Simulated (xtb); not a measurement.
# GFN2-xTB run of Si2H6O2 (SMILES O[SiH2]O[SiH3])

We compute a structure relaxation of Si2H6O2. 

Program for the calculation: xtb 6.7.1.

5 further runs of the same task are left out: 5 set aside as unsound or not needed.

### Step 1. The structure to begin with

Si2H6O2 has 10 atoms, charge 0, and is taken as a singlet. SMILES: `O[SiH2]O[SiH3]`. Geometry: relaxed at GFN2-xTB. This is one conformer, not always the lowest. The run starts from this shape.

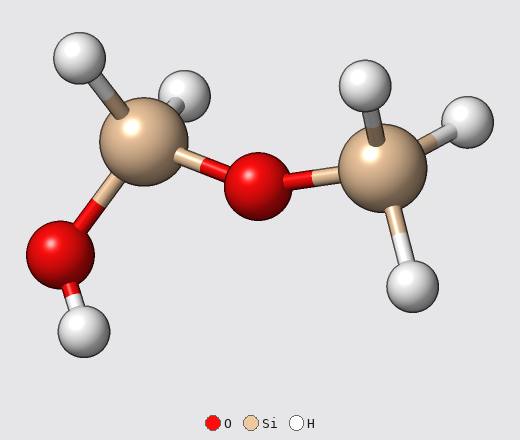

The structure, seen from a chosen angle (oxygen red, silicon light orange, hydrogen white).

### Step 2. A geometry optimisation at GFN2-xTB

The input, .CHRG:

```
0
```

The input, .UHF:

```
0
```

The input, input.xyz:

```xyz
10

O     -2.00317     1.46233    -0.02932
Si    -0.42853     1.26901    -0.35622
O     -0.01375    -0.23727     0.09266
Si     1.02270    -1.46248     0.28690
H     -2.52405     0.74252     0.31698
H      0.32754     2.21398     0.45310
H     -0.22301     1.38261    -1.79394
H      1.55512    -1.82893    -1.02426
H      0.19679    -2.51716     0.86973
H      2.09035    -1.02461     1.18437
```

Launch:

```
$ xtb input.xyz --gfn 2 -o vtight --parallel 1 > xtb.out 2> xtb.err
```

Output:

```text
* xtb version 6.7.1
   ID    Z sym.   atoms
    1    8 O      1, 3
    2   14 Si     2, 4
    3    1 H      5-10

           -------------------------------------------------
          |                Calculation Setup                |
           -------------------------------------------------

          program call               : xtb input.xyz --gfn 2 -o vtight --parallel 1
          coordinate file            : input.xyz
          omp threads                :                     1

           -------------------------------------------------
          |                 G F N 2 - x T B                 |
           -------------------------------------------------

      * Hamiltonian:
        H0-scaling (s, p, d)           1.850000    2.230000    2.230000
        zeta-weighting                 0.500000
      * Dispersion:
        s8                             2.700000
        a1                             0.520000
        a2                             5.000000
        s9                             5.000000
      * Repulsion:
        kExp                           1.500000    1.000000
        rExp                           1.000000
      * Coulomb:
        alpha                          2.000000
        third order                    shell-resolved
        anisotropic                    true
        a3                             3.000000
        a5                             4.000000
        cn-shift                       1.200000
        cn-exp                         4.000000
        max-rad                        5.000000

          ...................................................
          :                      SETUP                      :
          :.................................................:
          :  # basis functions                  34          :
          :  # atomic orbitals                  32          :
          :  # shells                           16          :
          :  # electrons                        26          :
          :  max. iterations                   250          :
          :  Hamiltonian                  GFN2-xTB          :
          :  restarted?                      false          :
          :  GBSA solvation                  false          :
          :  PC potential                    false          :
          :  electronic temp.          300.0000000     K    :
          :  accuracy                    1.0000000          :
          :  -> integral cutoff          0.2500000E+02      :
          :  -> integral neglect         0.1000000E-07      :
          :  -> SCF convergence          0.1000000E-05 Eh   :
          :  -> wf. convergence          0.1000000E-03 e    :
          :  Broyden damping             0.4000000          :
          :  net charge                          0          :
          :  unpaired electrons                  0          :
          ...................................................

 iter      E             dE          RMSdq      gap      omega  full diag
   1    -14.8191524 -0.148192E+02  0.854E+00    6.94       0.0  T
   2    -14.9172764 -0.981240E-01  0.477E+00    5.87       1.0  T
   3    -14.9224014 -0.512503E-02  0.245E+00    5.91       1.0  T
[... 8 lines of this table left out ...]
  12    -14.9228973 -0.599840E-10  0.289E-04    5.99     109.5  T

   *** convergence criteria satisfied after 12 iterations ***

         #    Occupation            Energy/Eh            Energy/eV
      -------------------------------------------------------------
         1        2.0000           -0.7801316             -21.2285
       ...           ...                  ...                  ...
         7        2.0000           -0.4947448             -13.4627
         8        2.0000           -0.4794441             -13.0463
         9        2.0000           -0.4720515             -12.8452
[... 8 lines of this table left out ...]
        18                         -0.1385788              -3.7709
       ...                                ...                  ...
        32                          0.9146370              24.8885
      -------------------------------------------------------------
                  HL-Gap            0.2199780 Eh            5.9859 eV
             Fermi-level           -0.2965062 Eh           -8.0683 eV

 SCC (total)                   0 d,  0 h,  0 min,  0.013 sec
 SCC setup                      ...        0 min,  0.000 sec (  1.226%)
 Dispersion                     ...        0 min,  0.000 sec (  0.421%)
 classical contributions        ...        0 min,  0.000 sec (  0.165%)
 integral evaluation            ...        0 min,  0.003 sec ( 23.087%)
 iterations                     ...        0 min,  0.006 sec ( 46.850%)
 molecular gradient             ...        0 min,  0.003 sec ( 26.720%)
 printout                       ...        0 min,  0.000 sec (  1.354%)

[... 3 lines left out ...]
         :: total energy             -14.815296288637 Eh    ::
[... 40 lines left out ...]
          :   grad. convergence          0.2000000E-03 Eh/α :
[... 43 lines left out ...]
 * total energy  :   -14.8152970 Eh     change       -0.7178450E-06 Eh
[... 33 lines left out ...]
 * total energy  :   -14.8152986 Eh     change       -0.1008055E-05 Eh
[... 36 lines left out ...]
 * total energy  :   -14.8153030 Eh     change       -0.2366270E-05 Eh
[... 33 lines left out ...]
 * total energy  :   -14.8153107 Eh     change       -0.3718959E-05 Eh
[... 37 lines left out ...]
 * total energy  :   -14.8153501 Eh     change       -0.2470207E-04 Eh
[... 36 lines left out ...]
 * total energy  :   -14.8153765 Eh     change       -0.1763399E-04 Eh
[... 35 lines left out ...]
 * total energy  :   -14.8153534 Eh     change        0.5126382E-04 Eh
[... 36 lines left out ...]
 * total energy  :   -14.8154639 Eh     change       -0.9408671E-05 Eh
[... 35 lines left out ...]
 * total energy  :   -14.8155147 Eh     change       -0.1566508E-04 Eh
[... 35 lines left out ...]
 * total energy  :   -14.8154773 Eh     change        0.5817385E-04 Eh
[... 46 lines left out ...]
 * total energy  :   -14.8155477 Eh     change       -0.3915761E-05 Eh
[... 32 lines left out ...]
 * total energy  :   -14.8155521 Eh     change       -0.1426515E-05 Eh
[... 32 lines left out ...]
 * total energy  :   -14.8155540 Eh     change       -0.6706865E-06 Eh
[... 33 lines left out ...]
 * total energy  :   -14.8155557 Eh     change       -0.8917218E-06 Eh
[... 33 lines left out ...]
 * total energy  :   -14.8155567 Eh     change       -0.5128763E-06 Eh
[... 33 lines left out ...]
 * total energy  :   -14.8155579 Eh     change       -0.5321835E-06 Eh
[... 31 lines left out ...]
 * total energy  :   -14.8155586 Eh     change       -0.3333499E-06 Eh
[... 31 lines left out ...]
 * total energy  :   -14.8155592 Eh     change       -0.2741386E-06 Eh
[... 31 lines left out ...]
 * total energy  :   -14.8155595 Eh     change       -0.1210230E-06 Eh
[... 20 lines left out ...]
   *** GEOMETRY OPTIMIZATION CONVERGED AFTER 39 ITERATIONS ***
[... 18 lines left out ...]
 final structure:
[... 50 lines left out ...]
          :  -> SCF convergence          0.1000000E-05 Eh   :
[... 11 lines left out ...]
   *** convergence criteria satisfied after 3 iterations ***
[... 16 lines left out ...]
 SCC (total)                   0 d,  0 h,  0 min,  0.007 sec
 SCC setup                      ...        0 min,  0.000 sec (  1.477%)
 Dispersion                     ...        0 min,  0.000 sec (  0.604%)
 classical contributions        ...        0 min,  0.000 sec (  0.201%)
 integral evaluation            ...        0 min,  0.002 sec ( 23.171%)
 iterations                     ...        0 min,  0.002 sec ( 32.460%)
 molecular gradient             ...        0 min,  0.003 sec ( 38.953%)
 printout                       ...        0 min,  0.000 sec (  2.873%)

         :::::::::::::::::::::::::::::::::::::::::::::::::::::
         ::                     SUMMARY                     ::
         :::::::::::::::::::::::::::::::::::::::::::::::::::::
         :: total energy             -14.815559586440 Eh    ::
         :: gradient norm              0.000058489514 Eh/a0 ::
         :: HOMO-LUMO gap              6.035049024625 eV    ::
         ::.................................................::
         :: SCC energy               -14.923742845201 Eh    ::
         :: -> isotropic ES            0.072171309319 Eh    ::
         :: -> anisotropic ES          0.001773037796 Eh    ::
         :: -> anisotropic XC         -0.000387406977 Eh    ::
         :: -> dispersion             -0.005696931037 Eh    ::
         :: repulsion energy           0.108183258761 Eh    ::
         :: add. restraining           0.000000000000 Eh    ::
         :: total charge              -0.000000000000 e     ::
         :::::::::::::::::::::::::::::::::::::::::::::::::::::

           -------------------------------------------------
          |                Property Printout                |
           -------------------------------------------------

    * Orbital Energies and Occupations

         #    Occupation            Energy/Eh            Energy/eV
      -------------------------------------------------------------
         1        2.0000           -0.7789417             -21.1961
         2        2.0000           -0.7425564             -20.2060
         3        2.0000           -0.6642135             -18.0742
[... 20 lines of this table left out ...]
        24                          0.1362764               3.7083
       ...                                ...                  ...
        32                          0.9215391              25.0764
      -------------------------------------------------------------
                  HL-Gap            0.2217840 Eh            6.0350 eV
             Fermi-level           -0.2957537 Eh           -8.0479 eV

     #   Z          covCN         q      C6AA      α(0)
     1   8 O        1.576    -0.473    22.373     6.383
     2  14 Si       3.441     0.570   101.814    19.695
     3   8 O        1.540    -0.458    22.092     6.341
[... 6 lines of this table left out ...]
    10   1 H        0.919    -0.100     5.567     3.690

 Mol. C6AA /au·bohr⁶  :       1702.384868
 Mol. C8AA /au·bohr⁸  :      63299.881949
 Mol. α(0) /au        :         70.751750

Wiberg/Mayer (AO) data.
largest (>0.10) Wiberg bond orders for each atom

 ---------------------------------------------------------------------------
     #   Z sym  total        # sym  WBO       # sym  WBO       # sym  WBO
 ---------------------------------------------------------------------------
     1   8 O    2.181 --     2 Si   1.186     5 H    0.883
     2  14 Si   4.067 --     1 O    1.186     3 O    1.058     6 H    0.884
                             7 H    0.880
     3   8 O    2.335 --     4 Si   1.107     2 Si   1.058
     4  14 Si   3.835 --     3 O    1.107     9 H    0.893    10 H    0.893
                             8 H    0.893
     5   1 H    0.905 --     1 O    0.883
     6   1 H    0.994 --     2 Si   0.884
     7   1 H    0.992 --     2 Si   0.880
     8   1 H    0.990 --     4 Si   0.893
     9   1 H    0.991 --     4 Si   0.893
    10   1 H    0.990 --     4 Si   0.893
 ---------------------------------------------------------------------------

Topologies differ in total number of bonds
Writing topology from bond orders to xtbtopo.mol

molecular dipole:
                 x           y           z       tot (Debye)
 q only:       -0.008      -0.264      -0.199
   full:       -0.142      -0.370      -0.201       1.130
molecular quadrupole (traceless):
                xx          xy          yy          xz          yz          zz
 q only:        2.652       0.859      -1.045       1.005      -1.520      -1.607
  q+dip:        3.454       3.654      -4.010       1.205      -0.493       0.556
   full:        3.940       2.261      -2.616       1.391      -1.316      -1.324

           -------------------------------------------------
          |                Geometry Summary                 |
           -------------------------------------------------

      molecular mass/u    :       94.2174518
   center of mass at/Å    :       -0.1243856       0.1356737       0.0292912
  moments of inertia/u·Å² :        0.3081955E+02   0.2577288E+03   0.2757933E+03
rotational constants/cm⁻¹ :        0.5469786E+00   0.6540842E-01   0.6112415E-01

 * 9 selected distances

     #   Z          #   Z                                           value/Å
     1   8 O        2  14 Si                                      1.6183502
     2  14 Si       3   8 O                                       1.6232865 (max)
     3   8 O        4  14 Si                                      1.6153079
     1   8 O        5   1 H                                       0.9537431 (min)
     2  14 Si       6   1 H                                       1.4514060
     2  14 Si       7   1 H                                       1.4597736
     4  14 Si       8   1 H                                       1.4626734
     4  14 Si       9   1 H                                       1.4616825
     4  14 Si      10   1 H                                       1.4615775

 * 3 distinct bonds (by element types)

   Z      Z             #   av. dist./Å        max./Å        min./Å
   1 H    8 O           1     0.9537431     0.9537431     0.9537431
   1 H   14 Si          5     1.4594226     1.4626734     1.4514060
   8 O   14 Si          3     1.6189815     1.6232865     1.6153079

optimized geometry written to: xtbopt.xyz

           -------------------------------------------------
          | TOTAL ENERGY              -14.815559586440 Eh   |
          | GRADIENT NORM               0.000058489514 Eh/α |
          | HOMO-LUMO GAP               6.035049024625 eV   |
           -------------------------------------------------

------------------------------------------------------------------------
------------------------------------------------------------------------
 total:
 * wall-time:     0 d,  0 h,  0 min,  0.356 sec
 *  cpu-time:     0 d,  0 h,  0 min,  0.351 sec
 * ratio c/w:     0.986 speedup
 SCF:
 * wall-time:     0 d,  0 h,  0 min,  0.013 sec
 *  cpu-time:     0 d,  0 h,  0 min,  0.012 sec
 * ratio c/w:     0.918 speedup
 ANC optimizer:
 * wall-time:     0 d,  0 h,  0 min,  0.324 sec
 *  cpu-time:     0 d,  0 h,  0 min,  0.321 sec
 * ratio c/w:     0.989 speedup
```

Standard error:

```text
normal termination of xtb
```

Run time: 0.41 s. Hardware: 1 thread of Intel Xeon at 2.70GHz, shared host.

Steps, from the record of the run:

| step | energy from the first frame kept (eV) |
| --- | --- |
| 0 | 0.0000 |
| 2 | 0.0000 |
| 4 | -0.0001 |
| 6 | -0.0003 |
| 8 | -0.0008 |
| 10 | -0.0017 |
| 12 | -0.0029 |
| 14 | -0.0043 |
| 16 | -0.0055 |
| 18 | -0.0065 |
| 20 | -0.0067 |
| 22 | -0.0069 |
| 24 | -0.0070 |
| 26 | -0.0070 |
| 28 | -0.0071 |
| 30 | -0.0071 |
| 32 | -0.0071 |
| 34 | -0.0071 |
| 36 | -0.0072 |
| 38 | -0.0072 |

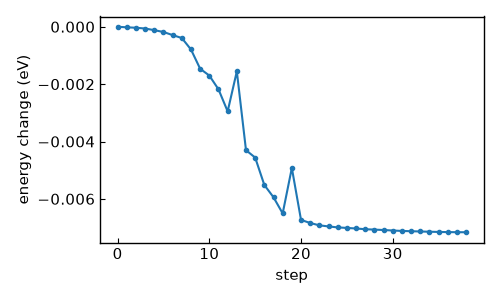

Energy along the run.

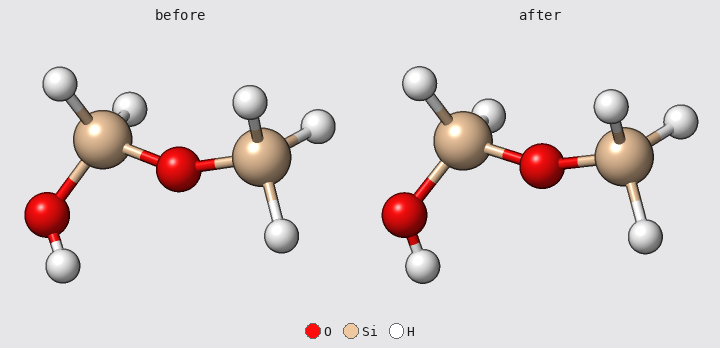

Before and after, at one scale.

After the run. Bond lengths: O1–Si2 1.618 Å, Si2–O3 1.623 Å, O3–Si4 1.615 Å, O1–H5 0.954 Å, Si2–H6 1.451 Å, Si2–H7 1.460 Å, Si4–H8 1.463 Å, Si4–H9 1.462 Å, Si4–H10 1.462 Å. Some angles: O1–Si2–O3 109.1°, Si2–O3–Si4 158.9°, O1–Si2–H6 103.6°, O1–Si2–H7 111.8°, O3–Si2–H6 110.2°, O3–Si2–H7 105.8°, Si2–O1–H5 121.8°, O3–Si4–H8 107.9°, O3–Si4–H9 104.3°, O3–Si4–H10 108.3°.

### Step 3. What came out

Level: GFN2-xTB.

```
                      quantity          value
       total energy at the end   -14.81556 Eh
                 dipole moment         1.13 D
                   HOMO energy      -11.07 eV
                   LUMO energy       -5.03 eV
                 HOMO–LUMO gap        6.04 eV
             dispersion energy  -14.96 kJ/mol
mean polarisability (D4 model)     70.8 bohr³
```

At the final geometry: Bond lengths: O1–Si2 1.618 Å, Si2–O3 1.623 Å, O3–Si4 1.615 Å, O1–H5 0.954 Å, Si2–H6 1.451 Å, Si2–H7 1.460 Å, Si4–H8 1.463 Å, Si4–H9 1.462 Å, Si4–H10 1.462 Å. Some angles: O1–Si2–O3 109.1°, Si2–O3–Si4 158.9°, O1–Si2–H6 103.6°, O1–Si2–H7 111.8°, O3–Si2–H6 110.2°, O3–Si2–H7 105.8°, Si2–O1–H5 121.8°, O3–Si4–H8 107.9°, O3–Si4–H9 104.3°, O3–Si4–H10 108.3°. The optimisation took 39 steps and changed the energy by -0.007 eV.
